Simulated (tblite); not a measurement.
**Geometry relaxation of C₅H₁₂OSi**

C₅H₁₂OSi, SMILES CCCC(=O)C[SiH3], computed with GFN2-xTB geometry optimisation, gas phase (tblite 0.8.0).

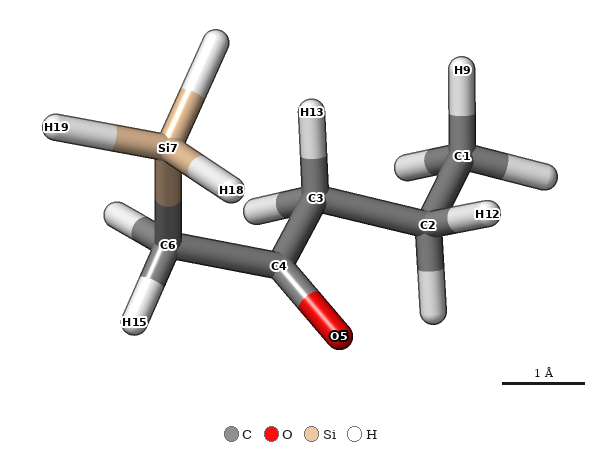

Figure 1. The structure as given in the input (stick view, seen at a tilt; atoms are numbered from 1 in the order of the input). Bond lengths as drawn: C–C 1.51 to 1.53 Å, C–H 1.08 to 1.11 Å, C–O 1.25 Å, C–Si 1.84 Å and H–Si 1.48 to 1.49 Å.

## Input file
```
{"job": {"xc": "GFN2-xTB", "basis": "xTB", "kind": "relax"}, "charge": 0, "multiplicity": 1}
C      3.054500     0.248800     0.170000
C      1.784800    -0.513000     0.536000
C      0.594600    -0.056900    -0.265400
C     -0.686100    -0.803800     0.079400
O     -0.709000    -1.700200     0.948500
C     -1.951500    -0.414500    -0.646100
Si    -2.969300     0.838300     0.247100
H      3.297500     0.115500    -0.882300
H      2.924200     1.320100     0.356000
H      3.891400    -0.098100     0.770600
H      1.957000    -1.590500     0.383100
H      1.586800    -0.388700     1.617600
H      0.404400     1.015000    -0.084600
H      0.782600    -0.206200    -1.339300
H     -2.528500    -1.319500    -0.817500
H     -1.668900    -0.043800    -1.624200
H     -2.166600     2.067400     0.485600
H     -3.464300     0.322700     1.554900
H     -4.143500     1.216600    -0.572200
```

The first line tells a small driver script what to run in tblite; the rest is the geometry in Å.

Command:
```bash
OMP_NUM_THREADS=1 python <driver script> task.json out
```

## The program's output
```
step      E/eV     max force
  0    -615.19606    2.768
  1    -615.28452    3.330
  2    -615.35091    0.436
  3    -615.35543    0.188
  4    -615.35881    0.164
  5    -615.36042    0.140
  6    -615.36196    0.089
  7    -615.36304    0.091
  8    -615.36438    0.128
  9    -615.36571    0.112
 10    -615.36692    0.102
 11    -615.36783    0.072
 12    -615.36857    0.081
 13    -615.36929    0.078
 14    -615.36996    0.071
 15    -615.37047    0.056
 16    -615.37083    0.046
 17    -615.37114    0.048
 18    -615.37144    0.056
 19    -615.37174    0.049
 20    -615.37201    0.040
 21    -615.37225    0.045
 22    -615.37249    0.044
 23    -615.37275    0.048
 24    -615.37302    0.048
 25    -615.37329    0.039
 26    -615.37329    0.039
 27    -615.37342    0.036
 28    -615.37362    0.037
 29    -615.37367    0.026
 30    -615.37374    0.036
 31    -615.37383    0.030
 32    -615.37389    0.019
 33    -615.37396    0.018
 34    -615.37402    0.021
 35    -615.37407    0.020
 36    -615.37413    0.022
 37    -615.37420    0.023
 38    -615.37425    0.022
 39    -615.37431    0.019
 40    -615.37438    0.030
 41    -615.37447    0.033
 42    -615.37458    0.029
 43    -615.37469    0.028
 44    -615.37481    0.025
 45    -615.37493    0.033
 46    -615.37507    0.036
 47    -615.37522    0.043
 48    -615.37540    0.039
 49    -615.37564    0.040
 50    -615.37596    0.049
 51    -615.37633    0.048
 52    -615.37667    0.052
 53    -615.37691    0.037
 54    -615.37709    0.040
 55    -615.37729    0.040
 56    -615.37753    0.061
 57    -615.37781    0.069
 58    -615.37807    0.049
 59    -615.37824    0.031
 60    -615.37834    0.023
 61    -615.37843    0.028
 62    -615.37853    0.031
 63    -615.37866    0.032
 64    -615.37879    0.029
 65    -615.37892    0.025
 66    -615.37904    0.031
 67    -615.37917    0.036
 68    -615.37935    0.044
 69    -615.37960    0.043
 70    -615.37984    0.033
 71    -615.38000    0.026
 72    -615.38010    0.024
 73    -615.38017    0.021
 74    -615.38025    0.015
 75    -615.38031    0.016
 76    -615.38037    0.015
 77    -615.38041    0.012
 78    -615.38043    0.011
 79    -615.38045    0.009
 80    -615.38046    0.008
 81    -615.38048    0.009
 82    -615.38050    0.010
 83    -615.38052    0.013
 84    -615.38054    0.013
 85    -615.38057    0.011
 86    -615.38060    0.013
 87    -615.38064    0.014
 88    -615.38068    0.012
 89    -615.38071    0.011
 90    -615.38073    0.009
 91    -615.38076    0.014
 92    -615.38079    0.015
 93    -615.38081    0.010
 94    -615.38082    0.007
 95    -615.38083    0.006
 96    -615.38083    0.008
 97    -615.38084    0.009
 98    -615.38085    0.008
 99    -615.38085    0.006
100    -615.38086    0.008
101    -615.38087    0.006
102    -615.38088    0.006
103    -615.38088    0.005
104    -615.38088    0.004
105    -615.38089    0.005
106    -615.38089    0.006
107    -615.38090    0.006
108    -615.38091    0.006
109    -615.38091    0.006
110    -615.38092    0.006
111    -615.38093    0.008
112    -615.38093    0.009
113    -615.38094    0.007
114    -615.38095    0.009
115    -615.38097    0.011
116    -615.38099    0.010
117    -615.38101    0.014
118    -615.38103    0.016
119    -615.38106    0.016
120    -615.38109    0.016
121    -615.38112    0.010
122    -615.38114    0.007
123    -615.38115    0.008
124    -615.38116    0.009
125    -615.38117    0.009
126    -615.38119    0.009
127    -615.38120    0.009
128    -615.38120    0.008
129    -615.38122    0.009
130    -615.38123    0.012
131    -615.38125    0.007
132    -615.38126    0.007
133    -615.38126    0.006
134    -615.38127    0.007
135    -615.38128    0.009
136    -615.38129    0.010
137    -615.38130    0.008
138    -615.38131    0.007
139    -615.38132    0.007
140    -615.38133    0.008
141    -615.38135    0.007
142    -615.38136    0.006
143    -615.38136    0.007
144    -615.38137    0.006
145    -615.38138    0.007
146    -615.38138    0.005
147    -615.38139    0.004
```

## Trajectory as extended XYZ (Å, eV, eV/Å), 12 frames, from step=0 to step=147
```
19
Properties=species:S:1:pos:R:3:forces:R:3 step=0 energy=-615.19606
C     3.0545    0.2488    0.1700   -0.1130   0.2520   0.0490
C     1.7848   -0.5130    0.5360    0.5320  -0.4640   0.7280
C     0.5946   -0.0569   -0.2654   -0.8270   0.1490  -0.2660
C    -0.6861   -0.8038    0.0794   -0.2380  -1.8940   1.9990
O    -0.7090   -1.7002    0.9485    0.1190   1.9970  -1.9130
C    -1.9515   -0.4145   -0.6461    1.4230  -1.0010  -0.7100
Si   -2.9693    0.8383    0.2471   -1.0160   1.1840   1.2200
H     3.2975    0.1155   -0.8823    0.0110  -0.0240   0.0170
H     2.9242    1.3201    0.3560    0.0260  -0.1840  -0.0400
H     3.8914   -0.0981    0.7706   -0.0040  -0.0140  -0.0380
H     1.9570   -1.5905    0.3831   -0.1310   0.2740  -0.0370
H     1.5868   -0.3887    1.6176   -0.0170   0.0080  -0.4370
H     0.4044    1.0150   -0.0846    0.0360  -0.2530  -0.1820
H     0.7826   -0.2062   -1.3393   -0.0410   0.1490   0.1770
H    -2.5285   -1.3195   -0.8175   -0.1360  -0.1010   0.1620
H    -1.6689   -0.0438   -1.6242    0.0130   0.2340  -0.2650
H    -2.1666    2.0674    0.4856   -0.1260  -0.3030  -0.0810
H    -3.4643    0.3227    1.5549    0.2290   0.1240  -0.4550
H    -4.1435    1.2166   -0.5722    0.2590  -0.1340   0.0710
19
Properties=species:S:1:pos:R:3:forces:R:3 step=13 energy=-615.36929
C     3.0425    0.2513    0.1741   -0.0130   0.0170  -0.0060
C     1.7800   -0.5142    0.5467    0.0100  -0.0220   0.0240
C     0.5703   -0.0587   -0.2641   -0.0400  -0.0140   0.0050
C    -0.6902   -0.8198    0.0978   -0.0510   0.0310  -0.0380
O    -0.7236   -1.6651    0.9597    0.0400  -0.0220   0.0630
C    -1.9055   -0.4254   -0.6739   -0.0240  -0.0190  -0.0420
Si   -2.9555    0.8590    0.2832    0.0190  -0.0300  -0.0430
H     3.2800    0.1086   -0.8782   -0.0010   0.0080  -0.0080
H     2.9126    1.3163    0.3555   -0.0010   0.0120  -0.0070
H     3.8888   -0.0937    0.7635   -0.0230  -0.0110   0.0040
H     1.9322   -1.5816    0.3763    0.0000  -0.0050  -0.0010
H     1.5656   -0.3862    1.6093   -0.0080   0.0200  -0.0080
H     0.3693    1.0049   -0.1028    0.0370  -0.0130  -0.0080
H     0.7585   -0.1974   -1.3331    0.0110   0.0140   0.0300
H    -2.5325   -1.3065   -0.8099    0.0030  -0.0020  -0.0250
H    -1.6406   -0.0256   -1.6510    0.0030   0.0050   0.0050
H    -2.1508    2.0620    0.4956    0.0380   0.0320   0.0190
H    -3.4171    0.3041    1.5476    0.0260  -0.0220   0.0460
H    -4.0938    1.1771   -0.5792   -0.0260   0.0200  -0.0110
19
Properties=species:S:1:pos:R:3:forces:R:3 step=26 energy=-615.37329
C     3.0286    0.2549    0.1732   -0.0110  -0.0020   0.0000
C     1.7697   -0.5125    0.5514   -0.0110  -0.0140   0.0080
C     0.5612   -0.0621   -0.2632    0.0180   0.0040   0.0010
C    -0.7017   -0.8178    0.0978    0.0200  -0.0070   0.0150
O    -0.7398   -1.6406    0.9824   -0.0170   0.0090  -0.0220
C    -1.9054   -0.4341   -0.6954    0.0110  -0.0070   0.0000
Si   -2.9364    0.8491    0.2797   -0.0060   0.0250   0.0270
H     3.2624    0.1120   -0.8801    0.0100  -0.0010   0.0010
H     2.8959    1.3197    0.3527    0.0130   0.0110   0.0050
H     3.8739   -0.0919    0.7628    0.0000   0.0170  -0.0110
H     1.9243   -1.5800    0.3901    0.0050  -0.0310  -0.0100
H     1.5536   -0.3754    1.6115   -0.0090   0.0160   0.0260
H     0.3721    1.0032   -0.1041   -0.0210   0.0090  -0.0060
H     0.7545   -0.2001   -1.3302    0.0080  -0.0090  -0.0100
H    -2.5323   -1.3120   -0.8438   -0.0070  -0.0170  -0.0080
H    -1.6273   -0.0269   -1.6647    0.0010   0.0000  -0.0180
H    -2.1233    2.0470    0.5009    0.0320   0.0180  -0.0130
H    -3.3552    0.2874    1.5572   -0.0110  -0.0210   0.0080
H    -4.0844    1.1893   -0.5612   -0.0250   0.0000   0.0050
19
Properties=species:S:1:pos:R:3:forces:R:3 step=40 energy=-615.37438
C     3.0266    0.2573    0.1761   -0.0040  -0.0030   0.0010
C     1.7688   -0.5117    0.5571   -0.0190   0.0050  -0.0110
C     0.5629   -0.0655   -0.2653   -0.0070  -0.0070  -0.0020
C    -0.7024   -0.8202    0.0913    0.0010   0.0120   0.0000
O    -0.7461   -1.6441    0.9744    0.0050  -0.0080  -0.0050
C    -1.9062   -0.4327   -0.7009   -0.0050   0.0040   0.0060
Si   -2.9316    0.8506    0.2824   -0.0090   0.0180   0.0220
H     3.2608    0.1119   -0.8767    0.0000   0.0000  -0.0020
H     2.8947    1.3229    0.3530   -0.0020   0.0030   0.0020
H     3.8741   -0.0853    0.7643    0.0040   0.0030   0.0070
H     1.9255   -1.5803    0.3980    0.0000   0.0030   0.0090
H     1.5497   -0.3694    1.6167   -0.0020   0.0040  -0.0050
H     0.3683    1.0006   -0.1135    0.0040  -0.0130  -0.0050
H     0.7625   -0.2096   -1.3308    0.0010  -0.0020   0.0040
H    -2.5362   -1.3090   -0.8465    0.0020  -0.0120  -0.0170
H    -1.6313   -0.0246   -1.6710    0.0060  -0.0070  -0.0090
H    -2.1050    2.0440    0.4883   -0.0040  -0.0040   0.0040
H    -3.3498    0.2800    1.5575    0.0190   0.0040   0.0030
H    -4.0953    1.1943   -0.5373    0.0080  -0.0010  -0.0040
19
Properties=species:S:1:pos:R:3:forces:R:3 step=53 energy=-615.37691
C     3.0060    0.2712    0.1951   -0.0030   0.0060  -0.0030
C     1.7465   -0.4976    0.5742    0.0120   0.0020   0.0050
C     0.5578   -0.0919   -0.2917    0.0090   0.0050  -0.0140
C    -0.7101   -0.8454    0.0515   -0.0100   0.0070   0.0290
O    -0.7615   -1.6860    0.9183    0.0280  -0.0130  -0.0080
C    -1.9123   -0.4312   -0.7291   -0.0100   0.0120   0.0050
Si   -2.8928    0.8504    0.3050    0.0020   0.0000  -0.0040
H     3.2532    0.1121   -0.8530   -0.0070  -0.0120   0.0030
H     2.8647    1.3388    0.3530    0.0000   0.0000  -0.0010
H     3.8523   -0.0538    0.7959   -0.0290  -0.0040   0.0120
H     1.9153   -1.5701    0.4619    0.0040   0.0060  -0.0050
H     1.4997   -0.3159    1.6217    0.0060  -0.0020   0.0020
H     0.3541    0.9772   -0.1853   -0.0070   0.0030   0.0030
H     0.7832   -0.2727   -1.3459    0.0190  -0.0100  -0.0240
H    -2.5486   -1.3007   -0.8898   -0.0230   0.0290   0.0010
H    -1.6377   -0.0055   -1.6921    0.0000  -0.0060   0.0010
H    -2.0540    2.0407    0.4741    0.0090   0.0080  -0.0020
H    -3.2308    0.2792    1.6025   -0.0090  -0.0080   0.0030
H    -4.0950    1.2105   -0.4491    0.0090  -0.0240  -0.0040
19
Properties=species:S:1:pos:R:3:forces:R:3 step=66 energy=-615.37904
C     2.9852    0.2860    0.2158   -0.0010  -0.0020   0.0000
C     1.7233   -0.4810    0.5870   -0.0090   0.0000  -0.0090
C     0.5563   -0.1163   -0.3249   -0.0010   0.0000  -0.0040
C    -0.7128   -0.8738    0.0115    0.0190  -0.0020  -0.0250
O    -0.7564   -1.7450    0.8479    0.0140   0.0060  -0.0080
C    -1.9180   -0.4225   -0.7421    0.0120   0.0010   0.0070
Si   -2.8515    0.8573    0.3334   -0.0030   0.0060   0.0090
H     3.2547    0.1004   -0.8222    0.0070  -0.0130   0.0000
H     2.8359    1.3565    0.3417   -0.0020   0.0040   0.0060
H     3.8169   -0.0214    0.8444    0.0020   0.0100   0.0120
H     1.9046   -1.5545    0.5132    0.0020  -0.0030   0.0040
H     1.4452   -0.2678    1.6208    0.0140  -0.0010  -0.0010
H     0.3429    0.9545   -0.2669   -0.0090  -0.0030   0.0120
H     0.8153   -0.3352   -1.3653   -0.0100  -0.0190   0.0020
H    -2.5837   -1.2682   -0.9093    0.0150   0.0000  -0.0020
H    -1.6433    0.0154   -1.6994   -0.0230  -0.0040  -0.0050
H    -2.0072    2.0496    0.4642   -0.0160  -0.0030   0.0010
H    -3.1312    0.2794    1.6427   -0.0080   0.0110  -0.0010
H    -4.0861    1.1959   -0.3753   -0.0050   0.0130   0.0040
19
Properties=species:S:1:pos:R:3:forces:R:3 step=80 energy=-615.38046
C     2.9802    0.2927    0.2301    0.0000   0.0010  -0.0010
C     1.7146   -0.4743    0.5886    0.0030   0.0020  -0.0010
C     0.5609   -0.1302   -0.3491    0.0030   0.0000   0.0010
C    -0.7071   -0.8916   -0.0203    0.0000   0.0050   0.0050
O    -0.7403   -1.7906    0.7866    0.0000   0.0050  -0.0010
C    -1.9239   -0.4170   -0.7414    0.0020  -0.0020  -0.0020
Si   -2.8390    0.8630    0.3518    0.0020  -0.0070  -0.0030
H     3.2810    0.0798   -0.7940    0.0040  -0.0040   0.0050
H     2.8180    1.3650    0.3229    0.0020  -0.0020  -0.0040
H     3.7959    0.0113    0.8916   -0.0040   0.0060   0.0000
H     1.9024   -1.5481    0.5375   -0.0050   0.0030  -0.0020
H     1.4201   -0.2441    1.6144   -0.0050  -0.0030  -0.0060
H     0.3421    0.9403   -0.3154   -0.0020  -0.0050   0.0030
H     0.8361   -0.3728   -1.3803   -0.0030   0.0010   0.0020
H    -2.5960   -1.2584   -0.9056   -0.0020   0.0020   0.0000
H    -1.6678    0.0284   -1.7007    0.0020   0.0000   0.0010
H    -2.0008    2.0606    0.4639    0.0060   0.0000   0.0030
H    -3.0984    0.2940    1.6687    0.0000  -0.0040   0.0050
H    -4.0877    1.2014   -0.3322   -0.0030   0.0030  -0.0030
19
Properties=species:S:1:pos:R:3:forces:R:3 step=93 energy=-615.38081
C     2.9778    0.2944    0.2342    0.0010   0.0030  -0.0020
C     1.7095   -0.4710    0.5857   -0.0010  -0.0020  -0.0020
C     0.5596   -0.1320   -0.3582   -0.0010   0.0000   0.0040
C    -0.7078   -0.8944   -0.0276    0.0020   0.0090  -0.0030
O    -0.7393   -1.7939    0.7788   -0.0010   0.0040  -0.0050
C    -1.9257   -0.4169   -0.7446    0.0020  -0.0020   0.0010
Si   -2.8315    0.8607    0.3590    0.0040   0.0010   0.0030
H     3.3019    0.0577   -0.7773   -0.0010  -0.0020  -0.0030
H     2.8090    1.3676    0.2969   -0.0040   0.0070  -0.0020
H     3.7804    0.0347    0.9198    0.0020  -0.0020   0.0000
H     1.8985   -1.5445    0.5390   -0.0020  -0.0070   0.0040
H     1.4070   -0.2382    1.6085    0.0010   0.0010   0.0000
H     0.3381    0.9380   -0.3280    0.0010  -0.0030  -0.0010
H     0.8367   -0.3775   -1.3882    0.0020  -0.0010   0.0070
H    -2.6000   -1.2560   -0.9099   -0.0020  -0.0010   0.0000
H    -1.6709    0.0321   -1.7026   -0.0020  -0.0020   0.0010
H    -1.9847    2.0526    0.4722   -0.0030  -0.0020   0.0030
H    -3.0856    0.2872    1.6754    0.0000  -0.0030  -0.0030
H    -4.0827    1.2086   -0.3159    0.0020   0.0010  -0.0020
19
Properties=species:S:1:pos:R:3:forces:R:3 step=106 energy=-615.38089
C     2.9752    0.2955    0.2347    0.0000   0.0010   0.0000
C     1.7072   -0.4698    0.5880    0.0040   0.0000   0.0000
C     0.5601   -0.1341   -0.3603    0.0010   0.0020  -0.0010
C    -0.7082   -0.8950   -0.0323   -0.0030  -0.0040   0.0020
O    -0.7411   -1.7961    0.7722    0.0020  -0.0020   0.0010
C    -1.9261   -0.4156   -0.7474   -0.0030   0.0020  -0.0010
Si   -2.8270    0.8604    0.3622   -0.0010  -0.0030  -0.0030
H     3.3030    0.0518   -0.7741   -0.0010   0.0000   0.0040
H     2.8027    1.3688    0.2886    0.0010  -0.0020  -0.0020
H     3.7765    0.0433    0.9250   -0.0020  -0.0010  -0.0040
H     1.8954   -1.5438    0.5463    0.0030   0.0000   0.0050
H     1.4030   -0.2321    1.6093    0.0000   0.0000  -0.0030
H     0.3398    0.9360   -0.3348   -0.0040   0.0040  -0.0020
H     0.8415   -0.3835   -1.3880    0.0000  -0.0020  -0.0010
H    -2.6023   -1.2537   -0.9117    0.0010   0.0010   0.0000
H    -1.6737    0.0335   -1.7057    0.0030   0.0020   0.0010
H    -1.9793    2.0511    0.4783    0.0010   0.0000   0.0020
H    -3.0778    0.2805    1.6764   -0.0030   0.0000  -0.0010
H    -4.0788    1.2123   -0.3097    0.0020   0.0010   0.0010
19
Properties=species:S:1:pos:R:3:forces:R:3 step=120 energy=-615.38109
C     2.9754    0.2957    0.2273   -0.0070  -0.0070   0.0070
C     1.7069   -0.4630    0.5928   -0.0140  -0.0040  -0.0060
C     0.5607   -0.1375   -0.3602   -0.0040   0.0010  -0.0030
C    -0.7083   -0.8979   -0.0325    0.0070   0.0090  -0.0030
O    -0.7417   -1.8023    0.7683   -0.0060   0.0060  -0.0050
C    -1.9243   -0.4122   -0.7475    0.0080  -0.0080   0.0020
Si   -2.8281    0.8568    0.3672   -0.0010   0.0020   0.0070
H     3.3066    0.0315   -0.7751   -0.0040  -0.0010   0.0010
H     2.8018    1.3696    0.2585    0.0040   0.0030   0.0020
H     3.7740    0.0573    0.9250    0.0120   0.0020   0.0040
H     1.8935   -1.5377    0.5663    0.0030  -0.0030  -0.0010
H     1.4023   -0.2116    1.6107    0.0070   0.0070  -0.0030
H     0.3388    0.9327   -0.3437   -0.0010  -0.0020  -0.0030
H     0.8449   -0.3949   -1.3853    0.0010   0.0010   0.0030
H    -2.6007   -1.2482   -0.9200   -0.0050  -0.0030   0.0000
H    -1.6668    0.0422   -1.7022   -0.0030   0.0030   0.0040
H    -1.9721    2.0380    0.5178    0.0010  -0.0080   0.0000
H    -3.1070    0.2563    1.6664    0.0000   0.0020   0.0000
H    -4.0657    1.2343   -0.3167    0.0000  -0.0020  -0.0040
19
Properties=species:S:1:pos:R:3:forces:R:3 step=133 energy=-615.38126
C     2.9758    0.2950    0.2235    0.0030   0.0000  -0.0010
C     1.7045   -0.4554    0.5970    0.0020   0.0010   0.0000
C     0.5616   -0.1395   -0.3631    0.0000   0.0010  -0.0020
C    -0.7079   -0.8987   -0.0355   -0.0030   0.0010  -0.0010
O    -0.7424   -1.8050    0.7631    0.0020   0.0020  -0.0010
C    -1.9239   -0.4101   -0.7478   -0.0040   0.0000  -0.0010
Si   -2.8293    0.8513    0.3745    0.0010  -0.0010  -0.0010
H     3.3064    0.0167   -0.7753   -0.0010   0.0010   0.0020
H     2.8054    1.3699    0.2401    0.0030  -0.0040   0.0030
H     3.7745    0.0642    0.9242   -0.0030   0.0000   0.0000
H     1.8889   -1.5309    0.5853   -0.0030   0.0010   0.0000
H     1.4001   -0.1885    1.6109   -0.0020   0.0020  -0.0020
H     0.3382    0.9303   -0.3582    0.0030   0.0020  -0.0010
H     0.8508   -0.4065   -1.3843    0.0000   0.0000  -0.0020
H    -2.5998   -1.2450   -0.9274    0.0000  -0.0020   0.0020
H    -1.6679    0.0537   -1.6983    0.0050  -0.0040   0.0000
H    -1.9617    2.0202    0.5495   -0.0010   0.0020   0.0020
H    -3.1302    0.2397    1.6634   -0.0010  -0.0020  -0.0010
H    -4.0528    1.2480   -0.3242    0.0000   0.0010   0.0040
19
Properties=species:S:1:pos:R:3:forces:R:3 step=147 energy=-615.38139
C     2.9758    0.2939    0.2234    0.0030   0.0010   0.0000
C     1.6984   -0.4442    0.5998    0.0000   0.0010  -0.0010
C     0.5628   -0.1404   -0.3730    0.0000   0.0000   0.0010
C    -0.7068   -0.8987   -0.0432    0.0010   0.0010   0.0020
O    -0.7387   -1.8065    0.7540   -0.0030   0.0000  -0.0020
C    -1.9249   -0.4087   -0.7506    0.0010  -0.0020   0.0010
Si   -2.8260    0.8461    0.3829    0.0020  -0.0010   0.0000
H     3.3099    0.0013   -0.7700    0.0000   0.0010  -0.0010
H     2.8117    1.3699    0.2263    0.0020   0.0010  -0.0010
H     3.7692    0.0672    0.9312    0.0000  -0.0010   0.0020
H     1.8773   -1.5205    0.6075    0.0000   0.0010   0.0010
H     1.3881   -0.1583    1.6068   -0.0010  -0.0010  -0.0010
H     0.3391    0.9293   -0.3842    0.0020  -0.0010  -0.0010
H     0.8591   -0.4219   -1.3884    0.0000   0.0010   0.0020
H    -2.6007   -1.2436   -0.9307   -0.0030   0.0000   0.0000
H    -1.6708    0.0579   -1.7003   -0.0010   0.0000   0.0020
H    -1.9494    2.0045    0.5812   -0.0020   0.0000   0.0000
H    -3.1414    0.2180    1.6603    0.0010  -0.0020   0.0000
H    -4.0424    1.2638   -0.3156    0.0000   0.0000  -0.0020
```

## Results in brief

```json
{"quantity": "outcome", "value": "converged"}
{"quantity": "total energy", "value": "−615.3814 eV"}
{"quantity": "hardware", "value": "1 CPU thread, shared host"}
{"quantity": "wall time", "value": "0.93 s"}
{"quantity": "peak memory", "value": "0.19 GiB"}
```

Hardware: one thread of Arm Neoverse V1. The machine was shared with other jobs.
